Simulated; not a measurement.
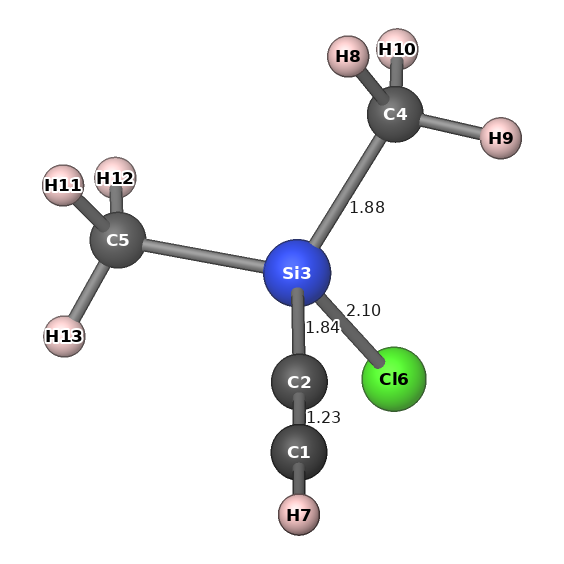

Bond lengths are marked in Å; every bond is drawn as one stick. The geometry was computed by an optimisation with PBE-D4/def2-SVP. No frequency run is at hand to confirm it as a minimum.

### Assign a bond order to each marked bond.

C1–C2 triple; C2–Si3 single; Si3–C4 single; Si3–Cl6 single.

### Write the SMILES.

C#C[Si](C)(C)Cl

Timing: the run behind this (13 atoms in its input) took 13 s (wall time) on 2 threads of AMD EPYC 7R13. The host was shared with other jobs. The program was a development build.
